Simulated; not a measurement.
# Structural relaxation of random alloy of the monolayer 2H MoS2-MoSe2 line, x = 0.12 (75 atoms), part 2 of 3

Wanted: the relaxed structure of random alloy of the monolayer 2H MoS2-MoSe2 line, x = 0.12 (75 atoms) and its electronic structure.

Kohn-Sham DFT, PBE, PAW (set soft_2, large core), plane waves.

The cell: 25 Mo, 44 S and 6 Se. The host structure and its lattice constant were typed by rule, without a check against the phase diagram. Only the Γ point is sampled in the main run, in a cell whose shortest periodic width is 14 Å.

So far. Step 3 (Relaxation): The relaxation changed the energy by -26.7 meV/atom, and atoms moved by 0.067 Å r.m.s., 0.19 Å at most.

### 4. Local order after relaxation

Bonds before and after, by the cutoffs listed below:

```
 pair  bonds before  bonds after  mean before (Å)  mean after (Å)  spread before (Å)  spread after (Å)
 S-Mo           132          132            2.431           2.413              0.026             0.003
Mo-Se            18           18            2.430           2.539              0.026             0.003
```

Normalised to the volume that the atoms fill. g(r), total and by pair (bins of 0.2 Å):

| r (Å) | total | S-S | S-Mo | S-Se | Mo-Mo | Mo-Se | Se-Se |
| --- | --- | --- | --- | --- | --- | --- | --- |
| 2.40 | 3.84 | 0.00 | 9.80 | 0.00 | 0.00 | 0.00 | 0.00 |
| 2.60 | 0.48 | 0.00 | 0.00 | 0.00 | 0.00 | 9.05 | 0.00 |
| 2.80 | 0.00 | 0.00 | 0.00 | 0.00 | 0.00 | 0.00 | 0.00 |
| 3.00 | 0.00 | 0.00 | 0.00 | 0.00 | 0.00 | 0.00 | 0.00 |
| 3.20 | 4.18 | 6.83 | 0.00 | 5.27 | 11.34 | 0.00 | 12.55 |
| 3.40 | 0.01 | 0.00 | 0.00 | 0.00 | 0.00 | 0.00 | 2.35 |
| 3.60 | 0.00 | 0.00 | 0.00 | 0.00 | 0.00 | 0.00 | 0.00 |
| 3.80 | 0.00 | 0.00 | 0.00 | 0.00 | 0.00 | 0.00 | 0.00 |
| 4.00 | 1.53 | 0.00 | 3.60 | 0.00 | 0.00 | 2.32 | 0.00 |
| 4.20 | 0.06 | 0.00 | 0.00 | 0.00 | 0.00 | 1.12 | 0.00 |
| 4.40 | 0.99 | 2.88 | 0.00 | 0.00 | 0.00 | 0.00 | 0.00 |
| 4.60 | 0.26 | 0.00 | 0.00 | 2.78 | 0.00 | 0.00 | 0.00 |
| 4.80 | 0.02 | 0.00 | 0.00 | 0.00 | 0.00 | 0.00 | 2.40 |
| 5.00 | 0.16 | 0.00 | 0.41 | 0.00 | 0.00 | 0.00 | 0.00 |
| 5.20 | 1.79 | 0.00 | 3.99 | 0.00 | 0.00 | 4.29 | 0.00 |
| 5.40 | 0.06 | 0.13 | 0.00 | 0.00 | 0.15 | 0.00 | 0.00 |
| 5.60 | 1.19 | 1.75 | 0.00 | 1.89 | 3.61 | 0.00 | 1.72 |
| 5.80 | 0.00 | 0.00 | 0.00 | 0.00 | 0.00 | 0.00 | 0.00 |
| 6.00 | 0.00 | 0.00 | 0.00 | 0.00 | 0.00 | 0.00 | 0.00 |
| 6.20 | 0.00 | 0.00 | 0.00 | 0.00 | 0.00 | 0.00 | 0.00 |
| 6.40 | 1.56 | 2.83 | 0.00 | 2.86 | 2.83 | 0.00 | 1.31 |
| 6.60 | 0.01 | 0.00 | 0.00 | 0.04 | 0.00 | 0.00 | 0.62 |
| 6.80 | 1.04 | 0.00 | 2.45 | 0.00 | 0.00 | 1.63 | 0.00 |
| 7.00 | 0.17 | 0.35 | 0.03 | 0.00 | 0.00 | 0.80 | 0.00 |
| 7.20 | 0.38 | 0.79 | 0.00 | 1.19 | 0.00 | 0.00 | 0.51 |
| 7.40 | 0.02 | 0.00 | 0.04 | 0.00 | 0.00 | 0.00 | 0.00 |
| 7.60 | 0.43 | 0.00 | 0.98 | 0.00 | 0.00 | 1.00 | 0.00 |
| 7.80 | 0.00 | 0.00 | 0.00 | 0.00 | 0.00 | 0.00 | 0.00 |

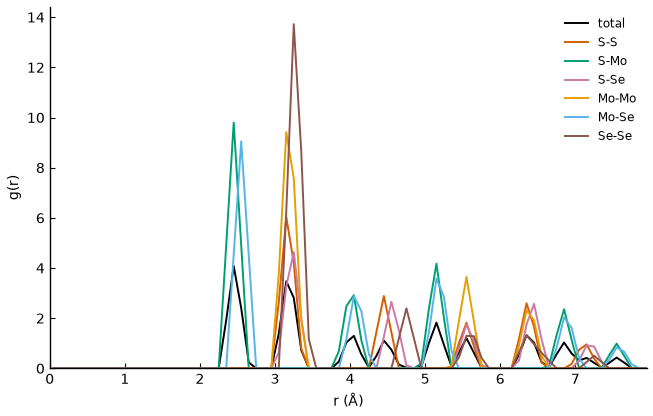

Pair distribution functions, lightly smoothed.

Bonds by pair of elements; cutoffs follow the first minimum of g(r), held within bounds set by covalent radii, and pairs that aren't listed don't count as bonded:

```csv
pair A-B,cutoff (Å),bonds,mean length (Å),spread (Å),shortest (Å),B about A,A about B
S-Mo,3.03,132,2.41,0.003,2.40,3,5.28
Mo-Se,3.21,18,2.54,0.003,2.53,0.72,3
```

How many atoms have how many bonded neighbours:

```csv
element,mean,3,6
Mo,6,0,25
S,3,44,0
Se,3,6,0
```

Bond angles (no mean is given where the spread exceeds 20°):

| angle | count | mean (°) | spread (°) |
| --- | --- | --- | --- |
| S-Mo-S | 295 | - | - |
| Mo-S-Mo | 132 | 82.8 | 0.5 |
| S-Mo-Se | 70 | - | - |
| Mo-Se-Mo | 18 | 79.2 | 0.7 |
| Se-Mo-Se | 10 | - | - |

Counting bonds as in the table, all Mo atoms have 6, all S atoms have 3 and all Se atoms have 3 bonded neighbours.

### 5. Single point at the relaxed geometry

The electronic structure is read at the final geometry, in a run of its own.

input.yaml reads:

```yaml
crystal:
  lattice:
    - [15.9875, 0.0, 0.0]
    - [-7.99375, 13.84558, 0.0]
    - [0.0, 0.0, 18.5]
  atoms:
    - { symbol: Mo, position: [0.99919, 0.99907, 0.50105] }
    - { symbol: S, position: [0.13265, 0.06606, 0.58486] }
    - { symbol: S, position: [0.13165, 0.06349, 0.41624] }
    - { symbol: Mo, position: [0.9975, 0.19878, 0.4993] }
    [... 65 atom lines left out ...]
    - { symbol: Mo, position: [0.80032, 0.60029, 0.50199] }
    - { symbol: S, position: [0.93378, 0.66665, 0.58598] }
    - { symbol: S, position: [0.93275, 0.66686, 0.41725] }
    - { symbol: Mo, position: [0.80021, 0.80008, 0.50195] }
    - { symbol: S, position: [0.93346, 0.86682, 0.58606] }
    - { symbol: S, position: [0.93258, 0.86577, 0.41723] }
kpoints:
  mp_grid: { grid: [1, 1, 1] }
hamiltonian:
  xc: pbe
  pseudopotentials: { kind: paw, core: large }
scf:
  occupations: { method: fermi_dirac, width: 0.025 }
output:
  forces: true
  populations: true
  dos:
    method: { smearing: { sigma: 0.08 } }
    de: 0.05
    projected: { site_lists: { Mo: [Mo], S: [S], Se: [Se] } }
  eigenvalues: true
  write_density: true
  write_potential: true
  volumetric_format: npy
```

Command:

```sh
$ dft run input.yaml --threads 6 --pin off --max-ram 102400MiB --backend cuda --events-out ev --progress --plain --runs-dir out
```

Numbers of over 12 decimals in the logs are rounded to 6 here.

The program printed:

```text
[...]
GPU FFT provider: cuFFT
GPU libraries: cuBLAS 13.8.2, cuFFT 12.4.0, cuSOLVER 12.3.4
Crystal: 75 atoms, lattice volume = 4095.090 Å³
Basis set: ecut = 420 eV, 80065 PW (Γ), exchange–correlation on 216×216×250 points (8 copies of the dense FFT grid, shifted against one another)
Bands: 400, of which v1, the nominal top of the filled ones, is band 325 counted from 1 (324 counted from 0)
Symmetry: 1 space group operations
[...]
k-points: 1
[...]
GPU buffer pool allocated for 1458000 grid points (all kernels)
[...]
SCF iter   1: F=—  HF=-179161.610698 eV  |F-HF|=—  |Δ(HF+E_count)|=         —  Δρ=5.05e-2  dr2=1.62e2  ethr=3.10e-3  ⟨swp⟩=8.0  Hψ=1907  notcnv=0
[...]
SCF iter  17: F=-179125.371811 eV  HF=-179125.371812 eV  |F-HF|=5.37e-8  |Δ(HF+E_count)|=   4.54e-9  Δρ=7.95e-7  dr2=7.39e-8  ethr=1.54e-11  ⟨swp⟩=25.0  Hψ=5056  notcnv=0
SCF 1 converged in 17 iterations: F = -179125.371811 eV  dr2 = 7.39e-8
[...]
SCF converged after 17 iterations
Free energy (F): -179125.371811 eV
[...]
Internal energy: -179125.371811 eV  (E = F + TS)
E sigma→0 (E₀):  -179125.371811 eV
Fermi energy:    0.429097 eV
[...]
--- Forces (eV/Å), atoms counted from 1 ---
  atom   1  Mo    -0.00158410     0.00347351    -0.00202798
  atom   2  S      0.00110135     0.00050970    -0.00096927
  atom   3  S     -0.00015779    -0.00034345    -0.00227282
  atom   4  Mo     0.00185416    -0.00256765     0.00184312
  atom   5  S     -0.00034216    -0.00015783    -0.00122936
  atom   6  Se    -0.00213251     0.00010087    -0.00298334
  atom   7  Mo     0.00008308     0.00043491    -0.00004452
  atom   8  S     -0.00064033     0.00056296    -0.00211925
  atom   9  Se    -0.00143797     0.00084389    -0.00192017
  atom  10  Mo    -0.00242206     0.00006867    -0.00055290
  atom  11  S      0.00045554     0.00109722     0.00015920
  atom  12  S     -0.00017799     0.00013239    -0.00045434
  atom  13  Mo     0.00268307     0.00024214    -0.00254691
  atom  14  S      0.00211447    -0.00049453    -0.00035691
[...]
atom  74  S     -0.00082150    -0.00022452     0.00226592
  atom  75  S      0.00115509     0.00051381     0.00047615
  max |Σ_I F_I| component: 1.52e-4 eV/Å
--- Band table (eV) ---
[...]
--- Löwdin populations: 75 sites ---
  site symbol       q [e]
     0     Mo     13.6633
     1      S      6.0716
     2      S      6.0755
[...]
74      S      6.0671
  spilling = 0.007700 (of n_electrons = 650.000000)
```

Elapsed: 7.5 s, on 1 × NVIDIA H100 80GB HBM3 with 6 threads of AMD EPYC 7R13 (Zen 3), shared host; peak memory 1.8 GiB.

That memory is the host's; the program planned up to 7.3 GiB on the GPU.

Read from the output:

| Property | Result |
| --- | --- |
| free energy | -179125.3718 eV |
| free energy per atom | -2388.3383 eV/atom |
| SCF cycles | 17 |
| r.m.s. force component | 0.00133 eV/Å |
| longest force | 0.00596 eV/Å |
| Fermi energy | 0.4291 eV |
| gap (highest filled to lowest empty level) | 1.946 eV |
| potential in mid-vacuum, over the Fermi level | 4.911 eV |
| potential 4.5 Å over the upper face | 4.943 eV |
| potential 4.5 Å under the lower face | 4.878 eV |
| spilling of the projection | 0.0077 |

Löwdin charges by element (they lack the spilled electrons, 0.067 e an atom on average):

```csv
element,coordination,atoms,mean charge (e),spread,least,most
Mo,all,25,0.334,0.004,0.325,0.338
S,all,44,-0.0713,0.0031,-0.0793,-0.0655
Se,all,6,-0.0342,0.0059,-0.0406,-0.0258
```

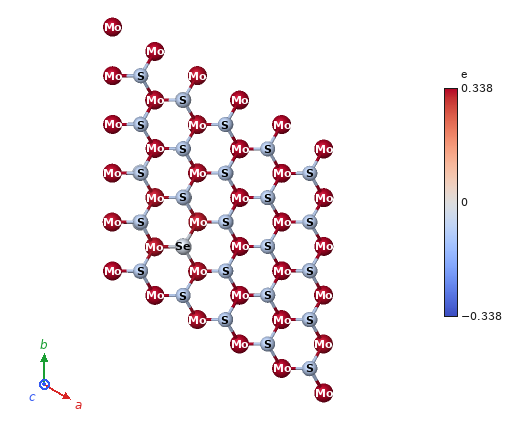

Atoms coloured by Löwdin charge. Bonds to atoms that aren't drawn are left out. Some periodic images of atoms are drawn too.

States in the cell by windows of 1 eV, zero at the Fermi level; the larger projections on atomic orbitals stand beside the total:

```
from (eV)  to (eV)  total   S p  Mo d  Se p   S s
      -18      -16    0.0   0.0   0.0   0.0   0.0
      -16      -15    1.4   0.0   0.0   0.0   0.6
      -15      -14   12.6   0.4   0.2   0.1   6.7
      -14      -13   68.1   1.7   7.0   0.3  48.6
      -13      -12   17.9   0.2   3.0   0.0  13.1
      -12       -7    0.0   0.0   0.0   0.0   0.0
       -7       -6   41.6  24.0  11.9   2.2   0.9
       -6       -5   43.9  24.6  13.8   3.2   0.9
       -5       -4   79.3  43.0  23.9   4.6   3.8
       -4       -3   57.6  30.8  20.7   4.1   0.5
       -3       -2   68.4  44.7  13.8   7.1   1.5
       -2       -1   57.7  17.3  34.2   3.5   0.6
       -1        0    1.6   0.5   0.9   0.0   0.0
        0        1    6.7   1.5   4.4   0.4   0.0
        1        2  105.0  29.7  64.4   4.3   1.9
```

The stored curve holds about 450 of the 650 electrons; the rest, give or take the few that broadening carries across the Fermi level, lie in deeper levels below its range.

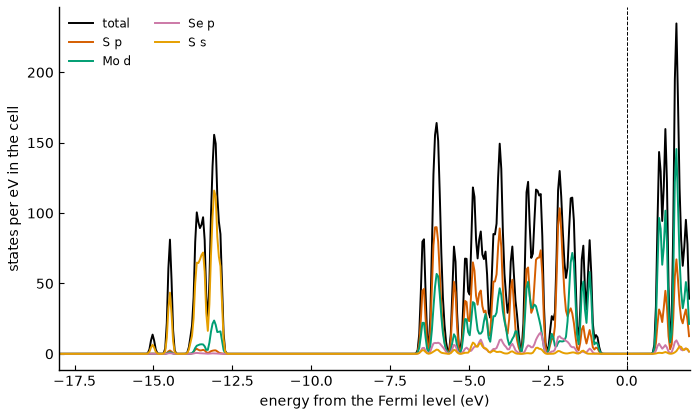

Total and projected density of states, with the broadening of the input.

The levels nearest the highest filled one (over half full), pooled over k-points and spins:

```csv
level less the highest filled one (eV),occupation
-0.225,2
-0.220,2
-0.216,2
-0.205,2
-0.201,2
0,2
1.95,0
1.96,0
1.96,0
1.97,0
1.98,0
1.99,0
```

Planar average of the electrostatic potential energy along the normal, with the Fermi level as zero, after a running mean with a triangular window 4 Å wide at its base:

```
height (Å)  potential energy (eV)
       0.0                   4.91
       0.7                   4.90
       1.5                   4.89
       2.2                   4.89
       3.0                   4.88
       3.7                   4.87
       4.4                   4.83
       5.2                   4.50
       5.9                   2.84
       6.7                  -0.45
       7.4                  -5.03
       8.1                  -9.17
       8.9                 -11.70
       9.5                 -11.89
      10.2                  -9.51
      11.0                  -5.48
      11.7                  -0.76
      12.4                   2.64
      13.2                   4.48
      13.9                   4.91
      14.7                   4.95
      15.4                   4.94
      16.1                   4.93
      16.9                   4.93
      17.6                   4.92
      18.4                   4.91
```

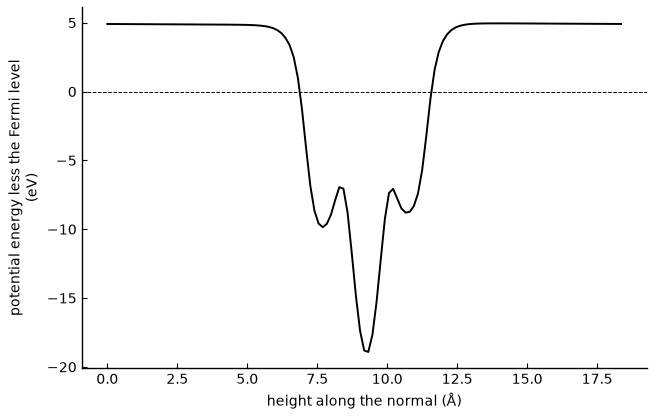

Planar average of the electrostatic potential energy; the dashed line is the Fermi level.

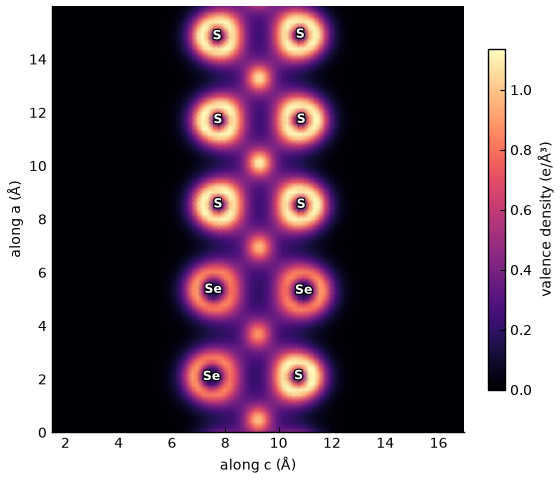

Valence density in the ca plane at fractional y = 0.264, with atoms of S and Se within 0.2 Å of it. It is the smooth field of the valence electrons, not physical close to the nuclei. The far vacuum is left out of the map.

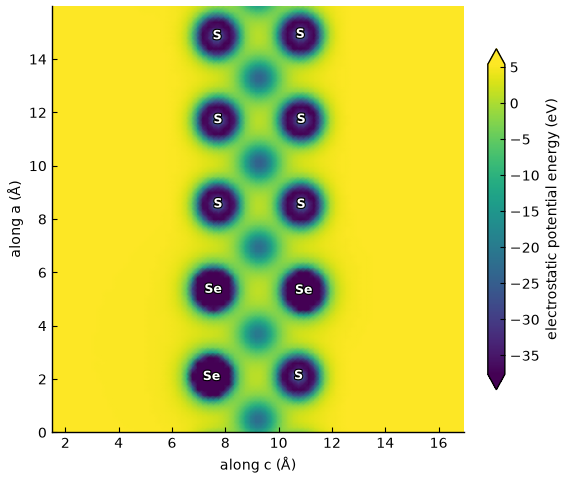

Electrostatic potential energy in the ca plane at fractional y = 0.264, with atoms of S and Se within 0.2 Å of it. With pseudopotentials it is smooth inside the atoms' cores, unlike the true potential. The far vacuum is left out of the map.

Mean Löwdin charges: Mo +0.33, S -0.07, Se -0.03 e (they miss 0.77 % of the electrons, so they add up to more than the cell's charge). Charges this small depend on the projection, at times even in sign. The largest share in the top eV of filled states is Mo d (63 % of the projected weight), and in the lowest eV of empty states Mo d (64 % of the projected weight). The potential stands 5.90 eV above the highest filled level over the upper face and 5.84 eV under the lower one, a reading of the ionisation potential at this level on the run's k-points, but a rough one: there is no dipole correction, and the values are taken inside the vacuum, not at the faces.

Local excerpt of 14 atoms (numbers count through the whole input) about Se6, one of the 6 Se atoms; x, y, z are measured from there.

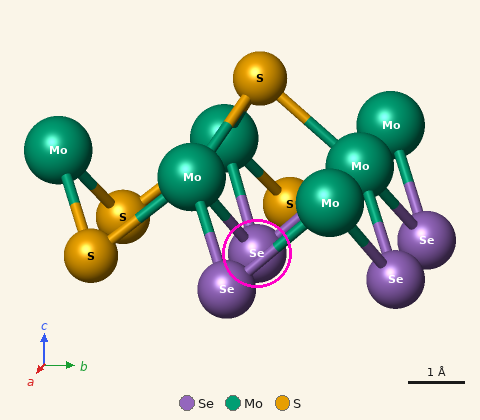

The atoms of the table, within 4.2 Å (arrows a, b, c point along x, y, z); some may hide others; the central atom is ringed.

```csv
atom,x,y,z,distance (Å),bonds,Löwdin charge (e)
Se6,0.00,0.00,0.00,0.00,3,-0.04
Mo4,-1.61,-0.90,1.74,2.54,6,0.33
Mo19,1.60,-0.92,1.74,2.54,6,0.33
Mo22,0.02,1.89,1.70,2.54,6,0.33
S63,-1.59,-2.76,0.21,3.20,3,-0.07
S3,1.62,-2.77,0.21,3.22,3,-0.08
S66,-3.22,0.02,0.20,3.22,3,-0.08
S5,0.00,0.05,3.26,3.26,3,-0.07
Se21,3.26,0.02,0.06,3.26,3,-0.03
Se9,-1.62,2.83,0.00,3.26,3,-0.04
Se24,1.65,2.85,0.00,3.29,3,-0.04
Mo1,0.01,-3.66,1.78,4.07,6,0.34
Mo7,-3.21,1.88,1.74,4.10,6,0.33
Mo37,3.24,1.92,1.74,4.16,6,0.32
```

The column of bonds counts only the pairs S-Mo within 3.03 Å, Mo-Se within 3.21 Å; other neighbours, such as metal atoms beside each other in a compound, aren't counted, and periodic images can show an atom twice.

### 6. K-mesh 2×2×1

Large cells are often run on few k-points; this run checks whether the reference had enough.

Edit input.yaml of step 5 so:

```diff
@@ -8,3 +8,3 @@
 kpoints:
-  mp_grid: { grid: [1, 1, 1] }
+  mp_grid: { grid: [2, 2, 1] }
 hamiltonian:
@@ -22,4 +22 @@
   eigenvalues: true
-  write_density: true
-  write_potential: true
-  volumetric_format: npy
```

The program printed:

```text
[...]
GPU FFT provider: cuFFT
GPU libraries: cuBLAS 13.8.2, cuFFT 12.4.0, cuSOLVER 12.3.4
Crystal: 75 atoms, lattice volume = 4095.090 Å³
Basis set: ecut = 420 eV, 80065 PW (Γ), exchange–correlation on 216×216×250 points (8 copies of the dense FFT grid, shifted against one another)
Bands: 400, of which v1, the nominal top of the filled ones, is band 325 counted from 1 (324 counted from 0)
Symmetry: 1 space group operations
[...]
k-points: 4
[...]
GPU buffer pool allocated for 1458000 grid points (all kernels)
[...]
SCF iter   1: F=—  HF=-179161.551025 eV  |F-HF|=—  |Δ(HF+E_count)|=         —  Δρ=5.05e-2  dr2=1.62e2  ethr=3.10e-3  ⟨swp⟩=8.5  Hψ=7614  notcnv=0
[...]
SCF iter  16: F=—  HF=-179125.414717 eV  |F-HF|=—  |Δ(HF+E_count)|=   1.78e-8  Δρ=1.32e-6  dr2=1.55e-7  ethr=7.98e-11  ⟨swp⟩=2.5  Hψ=1977  notcnv=0  defer=245
SCF iter  17: F=-179125.414717 eV  HF=-179125.414717 eV  |F-HF|=6.57e-8  |Δ(HF+E_count)|=   2.04e-9  Δρ=9.07e-7  dr2=8.83e-8  ethr=1.54e-11  ⟨swp⟩=15.5  Hψ=8312  notcnv=0
SCF 1 converged in 17 iterations: F = -179125.414717 eV  dr2 = 8.83e-8
[...]
SCF converged after 17 iterations
Free energy (F): -179125.414717 eV
[...]
Internal energy: -179125.414717 eV  (E = F + TS)
E sigma→0 (E₀):  -179125.414717 eV
Fermi energy:    0.349210 eV
[...]
Σ components = -179125.414717   (vs F -179125.414717, Δ=0.00e0)
--- Forces (eV/Å), atoms counted from 1 ---
  atom   1  Mo    -0.00125612     0.00335133    -0.00326817
  atom   2  S      0.00045983    -0.00014905    -0.00520444
  atom   3  S     -0.00132303    -0.00311370     0.00310931
  atom   4  Mo     0.00557512    -0.00266345     0.00515909
[...]
atom  75  S     -0.00061207    -0.00018354     0.00046628
  max |Σ_I F_I| component: 7.71e-5 eV/Å
--- Band table (eV) ---
[...]
--- Löwdin populations: 75 sites ---
  site symbol       q [e]
     0     Mo     13.6619
     1      S      6.0717
     2      S      6.0754
[...]
74      S      6.0673
  spilling = 0.007741 (of n_electrons = 650.000000)
```

Run time: 12 s. Hardware: 1 × NVIDIA H100 80GB HBM3 with 6 threads; peak memory 3.8 GiB; 22 s of CPU time.

That memory is the host's; the program planned up to 35 GiB on the GPU.

Geometry and reference: those of the single point at the relaxed geometry.

Forces differ from those of the single point at the relaxed geometry by 2.4 meV/Å r.m.s.; the energy by -0.57 meV/atom and the gap by -0.16 eV. It took 12 s and 17 cycles; the reference's time can't be set against it, since the two runs asked for unlike analyses.

(Continued in part 3 of 3.)

[Logs are printed without paths, hosts, clocks, repeated set-up lines and the standing remarks that a program may print on its own settings, such as how far it seeks lower states.]

[Hosts, paths, dates, database ids (printed as entryN), source tags and the programs' standing remarks are cut or masked in the printed files.]
